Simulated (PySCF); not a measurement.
# BGeH5O2S: electronic excitations at several levels of theory, part 2 of 2

PySCF 2.14.0. Atoms count from 0. The steps go on from the part before.

## (9) TDDFT and polarisability: PBE0/6-31G*

The job: settings as JSON, then the geometry in Å.

```
{"job": {"kind": "uv", "xc": "PBE0", "basis": "6-31G*"}, "charge": 0, "multiplicity": 1}
O     -0.486520    -1.387994     0.786711
B     -0.785777    -0.265609     0.080125
O     -1.945454    -0.055952    -0.590654
Ge     0.695337     1.181268    -0.003550
S      2.519663     0.167179    -0.838020
H     -1.159657    -2.079175     0.779044
H     -2.586635    -0.776224    -0.545503
H      1.034148     1.801564     1.370524
H      0.411946     2.324663    -0.992927
H      2.354543    -0.931187    -0.068332
```

With the program's defaults for keys left out, this is: TDDFT PBE0/6-31G*, vertical, gas phase, core orbitals frozen in the response.

The program printed:

```text
coarse grid: 41632 points
cycle   1  E = -2652.5506458062  dE = -6.736e-02  |g| = 9.050e-01  |ddm| = 2.989e+00
cycle   2  E = -2652.4430107850  dE =  1.076e-01  |g| = 1.195e+00  |ddm| = 1.443e+00
cycle   3  E = -2652.7004961099  dE = -2.575e-01  |g| = 7.448e-02  |ddm| = 8.322e-01
cycle   4  E = -2652.7017155977  dE = -1.219e-03  |g| = 2.104e-02  |ddm| = 8.282e-02
cycle   5  E = -2652.7018029187  dE = -8.732e-05  |g| = 6.259e-03  |ddm| = 2.325e-02
cycle   6  E = -2652.7018093324  dE = -6.414e-06  |g| = 2.022e-03  |ddm| = 6.480e-03
final grid: 85272 points
cycle   7  E = -2652.7017753366  dE =  9.300e-07  |g| = 3.060e-03  |ddm| = 3.885e-03
cycle   8  E = -2652.7017725573  dE =  2.779e-06  |g| = 4.922e-03  |ddm| = 5.341e-03
cycle   9  E = -2652.7017771447  dE = -4.587e-06  |g| = 2.669e-04  |ddm| = 3.183e-03
cycle  10  E = -2652.7017771610  dE = -1.626e-08  |g| = 2.802e-05  |ddm| = 2.697e-04
cycle  11  E = -2652.7017771611  dE = -1.369e-10  |g| = 3.897e-06  |ddm| = 2.846e-05
converged SCF energy = -2652.7017771611

Static polarisability (au): isotropic 61.647, principal 49.178 62.089 73.675

Singlet excitations
state   eV       nm        f      main configurations
  1   5.1424    241.1   0.01589   H->L 0.97
  2   6.2427    198.6   0.00462   H->L+1 0.74, H->L+3 0.21
  3   6.6708    185.9   0.01583   H->L+2 0.88
  4   6.9326    178.8   0.11490   H-1->L 0.81, H-2->L 0.10
  5   7.1645    173.1   0.02419   H->L+3 0.74, H->L+1 0.23
  6   7.6773    161.5   0.05707   H-2->L 0.54, H->L+4 0.36
  7   7.8464    158.0   0.03701   H-3->L 0.37, H->L+4 0.35, H-2->L 0.11
  8   7.8706    157.5   0.00909   H-3->L 0.48, H-1->L+1 0.28, H-2->L 0.09
  9   7.9827    155.3   0.07102   H-1->L+1 0.43, H-1->L+2 0.23, H-3->L 0.12
 10   8.0912    153.2   0.05293   H->L+5 0.49, H-1->L+2 0.36

Triplet excitations (Tamm-Dancoff, eV): 4.7155 5.7130 5.7919 6.2936
```

It took 9.5 s on 1 thread of Arm Neoverse V1, shared host; peak memory 0.53 GiB.

This run: HOMO -6.64 eV, LUMO -0.17 eV; lowest singlet 5.14 eV.

## (10) Ultraviolet spectrum: PBE0/def2-SVP

Same as in step 9 but for these lines:

```diff
@@ -1,2 +1,2 @@
-{"job": {"kind": "uv", "xc": "PBE0", "basis": "6-31G*"}, "charge": 0, "multiplicity": 1}
+{"job": {"kind": "uv", "xc": "PBE0", "basis": "def2-SVP"}, "charge": 0, "multiplicity": 1}
 O     -0.486520    -1.387994     0.786711
```

Level: TDDFT PBE0/def2-SVP, vertical, gas phase, core orbitals frozen in the response.

The program printed:

```text
coarse grid: 41632 points
cycle   1  E = -2652.3618057652  dE = -1.235e-01  |g| = 8.943e-01  |ddm| = 3.229e+00
cycle   2  E = -2652.2489766003  dE =  1.128e-01  |g| = 1.193e+00  |ddm| = 1.648e+00
cycle   3  E = -2652.5068052905  dE = -2.578e-01  |g| = 7.271e-02  |ddm| = 9.646e-01
cycle   4  E = -2652.5078970733  dE = -1.092e-03  |g| = 2.105e-02  |ddm| = 8.440e-02
cycle   5  E = -2652.5079786557  dE = -8.158e-05  |g| = 5.939e-03  |ddm| = 2.455e-02
cycle   6  E = -2652.5079843538  dE = -5.698e-06  |g| = 1.974e-03  |ddm| = 6.633e-03
final grid: 85272 points
cycle   7  E = -2652.5079503481  dE =  9.086e-07  |g| = 2.990e-03  |ddm| = 4.172e-03
cycle   8  E = -2652.5079476450  dE =  2.703e-06  |g| = 4.832e-03  |ddm| = 5.834e-03
cycle   9  E = -2652.5079520839  dE = -4.439e-06  |g| = 2.729e-04  |ddm| = 3.484e-03
cycle  10  E = -2652.5079521009  dE = -1.700e-08  |g| = 2.825e-05  |ddm| = 2.879e-04
cycle  11  E = -2652.5079521011  dE = -1.492e-10  |g| = 3.523e-06  |ddm| = 3.382e-05
converged SCF energy = -2652.5079521011

Static polarisability (au): isotropic 63.028, principal 51.084 64.432 73.568

Singlet excitations
state   eV       nm        f      main configurations
  1   5.2023    238.3   0.01290   H->L 0.97
  2   6.1090    203.0   0.01526   H->L+1 0.82, H->L+3 0.17
  3   6.5806    188.4   0.01534   H->L+2 0.92
  4   6.8481    181.0   0.01808   H->L+3 0.81, H->L+1 0.16
  5   6.9382    178.7   0.08951   H-1->L 0.85, H-2->L 0.09
  6   7.4172    167.2   0.00321   H->L+4 0.91
  7   7.6777    161.5   0.06086   H-1->L+1 0.77, H-2->L 0.16
  8   7.7474    160.0   0.11415   H-2->L 0.47, H-3->L 0.16, H-1->L+1 0.14
  9   7.9306    156.3   0.06182   H-3->L 0.80, H-2->L 0.10
 10   8.1548    152.0   0.12251   H-1->L+2 0.69

Triplet excitations (Tamm-Dancoff, eV): 4.7502 5.7241 5.7786 6.1768
```

It took 11 s on 1 thread of Arm Neoverse V1, shared host; peak memory 0.56 GiB.

In short: HOMO -6.61 eV, LUMO -0.10 eV; lowest singlet 5.20 eV.

## (11) Ultraviolet spectrum: PBE0/def2-TZVP

Same as in step 10 but for these lines:

```diff
@@ -1,2 +1,2 @@
-{"job": {"kind": "uv", "xc": "PBE0", "basis": "def2-SVP"}, "charge": 0, "multiplicity": 1}
+{"job": {"kind": "uv", "xc": "PBE0", "basis": "def2-TZVP"}, "charge": 0, "multiplicity": 1}
 O     -0.486520    -1.387994     0.786711
```

Method: TDDFT PBE0/def2-TZVP, vertical, gas phase, core orbitals frozen in the response.

The program printed:

```text
coarse grid: 41632 points
cycle   1  E = -2652.9477407541  dE = -7.102e-02  |g| = 1.078e+00  |ddm| = 2.454e+00
cycle   2  E = -2652.7886539488  dE =  1.591e-01  |g| = 1.473e+00  |ddm| = 1.365e+00
cycle   3  E = -2653.1149371481  dE = -3.263e-01  |g| = 1.006e-01  |ddm| = 8.235e-01
cycle   4  E = -2653.1165425146  dE = -1.605e-03  |g| = 3.703e-02  |ddm| = 7.130e-02
cycle   5  E = -2653.1167022804  dE = -1.598e-04  |g| = 7.152e-03  |ddm| = 1.908e-02
cycle   6  E = -2653.1167098134  dE = -7.533e-06  |g| = 2.310e-03  |ddm| = 6.782e-03
final grid: 85272 points
cycle   7  E = -2653.1166689830  dE =  8.395e-07  |g| = 3.267e-03  |ddm| = 4.573e-03
cycle   8  E = -2653.1166666575  dE =  2.326e-06  |g| = 4.970e-03  |ddm| = 5.216e-03
cycle   9  E = -2653.1166710061  dE = -4.349e-06  |g| = 4.365e-04  |ddm| = 2.861e-03
cycle  10  E = -2653.1166710475  dE = -4.136e-08  |g| = 6.228e-05  |ddm| = 3.264e-04
cycle  11  E = -2653.1166710480  dE = -5.384e-10  |g| = 6.138e-06  |ddm| = 3.874e-05
converged SCF energy = -2653.1166710480

Static polarisability (au): isotropic 72.446, principal 59.870 72.156 85.311

Singlet excitations
state   eV       nm        f      main configurations
  1   5.0923    243.5   0.01645   H->L 0.95
  2   5.7172    216.9   0.00647   H->L+1 0.86, H->L+3 0.12
  3   6.3747    194.5   0.02694   H->L+2 0.65, H->L+3 0.20
  4   6.4940    190.9   0.01257   H->L+3 0.57, H->L+2 0.27
  5   6.8235    181.7   0.11014   H-1->L 0.84
  6   7.0934    174.8   0.00555   H->L+4 0.85
  7   7.2364    171.3   0.09877   H-1->L+1 0.93
  8   7.5715    163.8   0.07401   H-2->L 0.68, H-1->L+2 0.11
  9   7.7674    159.6   0.02170   H-3->L 0.86
 10   7.8496    157.9   0.11825   H-1->L+2 0.60, H-2->L+1 0.17, H-1->L+3 0.08

Triplet excitations (Tamm-Dancoff, eV): 4.6599 5.4069 5.6297 5.9602
```

Run time: 27 s. Hardware: 1 thread of Arm Neoverse V1, shared host; peak memory 0.8 GiB.

This run: HOMO -6.81 eV, LUMO -0.38 eV; lowest singlet 5.09 eV.

## (12) TDDFT and polarisability: PBE0/aug-cc-pVDZ

Same as in step 11 but for these lines:

```diff
@@ -1,2 +1,2 @@
-{"job": {"kind": "uv", "xc": "PBE0", "basis": "def2-TZVP"}, "charge": 0, "multiplicity": 1}
+{"job": {"kind": "uv", "xc": "PBE0", "basis": "aug-cc-pVDZ"}, "charge": 0, "multiplicity": 1}
 O     -0.486520    -1.387994     0.786711
```

Method: TDDFT PBE0/aug-cc-pVDZ, vertical, gas phase, core orbitals frozen in the response.

The program printed:

```text
coarse grid: 41632 points
cycle   1  E = -2652.8924216156  dE = -5.146e-02  |g| = 8.310e-01  |ddm| = 6.608e+00
cycle   2  E = -2652.7593297695  dE =  1.331e-01  |g| = 1.184e+00  |ddm| = 2.687e+00
cycle   3  E = -2653.0280499037  dE = -2.687e-01  |g| = 6.677e-02  |ddm| = 1.482e+00
cycle   4  E = -2653.0289320932  dE = -8.822e-04  |g| = 2.135e-02  |ddm| = 1.743e-01
cycle   5  E = -2653.0290537260  dE = -1.216e-04  |g| = 6.463e-03  |ddm| = 6.373e-02
cycle   6  E = -2653.0290661503  dE = -1.242e-05  |g| = 1.658e-03  |ddm| = 1.559e-02
cycle   7  E = -2653.0290667440  dE = -5.937e-07  |g| = 6.033e-04  |ddm| = 3.333e-03
final grid: 85272 points
cycle   8  E = -2653.0290260796  dE =  8.148e-08  |g| = 1.004e-03  |ddm| = 6.514e-03
cycle   9  E = -2653.0290257199  dE =  3.597e-07  |g| = 1.709e-03  |ddm| = 3.157e-03
cycle  10  E = -2653.0290262723  dE = -5.524e-07  |g| = 6.257e-05  |ddm| = 1.941e-03
cycle  11  E = -2653.0290262734  dE = -1.026e-09  |g| = 9.977e-06  |ddm| = 1.266e-04
cycle  12  E = -2653.0290262734  dE = -1.455e-11  |g| = 3.441e-06  |ddm| = 1.845e-05
converged SCF energy = -2653.0290262734

Static polarisability (au): isotropic 78.267, principal 66.423 77.112 91.267

Singlet excitations
state   eV       nm        f      main configurations
  1   4.9827    248.8   0.02388   H->L+1 0.76, H->L 0.20
  2   5.1933    238.7   0.00386   H->L 0.72, H->L+1 0.22
  3   5.8816    210.8   0.02401   H->L+2 0.69, H->L+3 0.11, H->L+4 0.08
  4   6.1172    202.7   0.01373   H->L+3 0.79, H->L+2 0.12
  5   6.5755    188.6   0.00917   H->L+4 0.62, H->L+7 0.14, H->L+2 0.10
  6   6.6452    186.6   0.12828   H-1->L 0.67, H-1->L+1 0.16
  7   6.7505    183.7   0.04510   H-1->L+1 0.60, H-1->L 0.26
  8   6.7868    182.7   0.00932   H->L+7 0.40, H->L+4 0.20, H->L+6 0.18
  9   6.8766    180.3   0.03948   H->L+5 0.52, H->L+6 0.27, H-1->L+1 0.12
 10   6.9699    177.9   0.00374   H->L+7 0.34, H->L+6 0.31, H->L+5 0.24

Triplet excitations (Tamm-Dancoff, eV): 4.5970 5.0627 5.4894 5.6970
```

Run time: 23 s. Hardware: 1 thread of Arm Neoverse V1, shared host; peak memory 0.78 GiB.

This run: HOMO -6.83 eV, LUMO -0.88 eV; lowest singlet 4.98 eV.

## (13) Run by run: electronic excitations

Excitations and ground-state properties, with basis size and wall time:

| run | lowest singlet (eV) | brightest (eV) | f | gap (eV) | α (Å³) | μ (D) | functions | time |
| --- | --- | --- | --- | --- | --- | --- | --- | --- |
| B3LYP/def2-SVPD | 4.83 | 6.48 | 0.143 | 5.62 | 11.72 | 4.57 | 171 | 34 s |
| PBE0/def2-SVPD | 5.00 | 7.49 | 0.157 | 6.17 | 11.53 | 4.63 | 171 | 36 s |
| BHandHLYP/def2-SVPD | 5.45 | 7.89 | 0.225 | 7.73 | 11.12 | 4.68 | 171 | 40 s |
| CAM-B3LYP/def2-SVPD | 5.28 | 7.70 | 0.233 | 8.07 | 11.43 | 4.69 | 171 | 61 s |
| wB97X-D/def2-SVPD | 5.37 | 7.86 | 0.257 | 9.57 | 11.35 | 4.74 | 171 | 41 s |
| LC-wPBE/def2-SVPD | 5.70 | 8.16 | 0.188 | 10.47 | 11.05 | 4.82 | 171 | 59 s |
| PBE0/6-31G* | 5.14 | 6.93 | 0.115 | 6.47 | 9.14 | 5.25 | 102 | 9.5 s |
| PBE0/def2-SVP | 5.20 | 8.15 | 0.123 | 6.50 | 9.34 | 5.03 | 117 | 11 s |
| PBE0/def2-TZVP | 5.09 | 7.85 | 0.118 | 6.42 | 10.74 | 4.67 | 208 | 27 s |
| PBE0/aug-cc-pVDZ | 4.98 | 6.65 | 0.128 | 5.96 | 11.60 | 4.54 | 177 | 23 s |

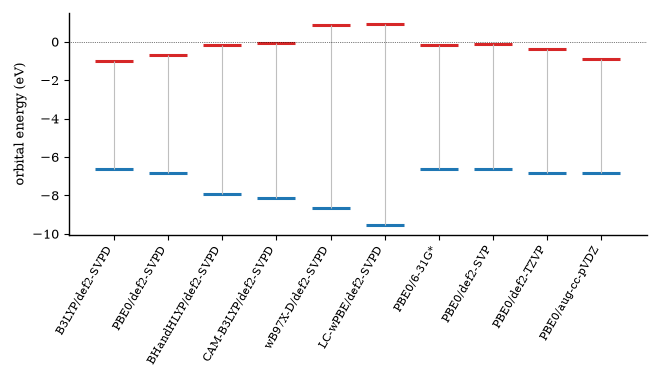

HOMO (blue) and LUMO (red) run by run.

## (14) What came out

What follows sums up all 2 parts.

```
                                quantity                        value
                             point group                           C1
    rotational constants (main isotopes)         3.79, 1.51, 1.24 GHz
        lowest singlet (B3LYP/def2-SVPD)  4.83 eV (257 nm), f = 0.023
brightest single state of those computed  state 5, 6.48 eV, f = 0.143
                          lowest triplet                      4.49 eV
       vertical ionisation energy (ΔSCF)                      8.96 eV
             range of the lowest singlet              4.83 to 5.70 eV
```

What this shows: Single values in the summary come from the first run of each kind that ended normally (B3LYP/def2-SVPD), which need not be the best level. Over 16 steps the energy fell by 0.127 eV; of the close pairs, Ge3–S4 changed most, 2.204 to 2.248 Å. The first singlet state (HOMO→LUMO+1 0.51, HOMO→LUMO 0.46) lies at 4.83 eV and is weak; of the 10 states computed, the strongest absorption comes from state 5 at 6.48 eV. The lowest triplet lies 0.33 eV below the lowest singlet (triplets in Tamm-Dancoff, singlets in full TDDFT). ΔSCF puts the ionisation energy at 8.96 eV, 2.35 eV above −ε(HOMO). The lowest singlet runs from 4.83 eV (B3LYP/def2-SVPD) to 5.70 eV (LC-wPBE/def2-SVPD), while the orbital gap spans 5.62 to 10.47 eV. The lowest state need not be the same one in every run. The runs solved for a few states only, so the brightest column depends on that window.
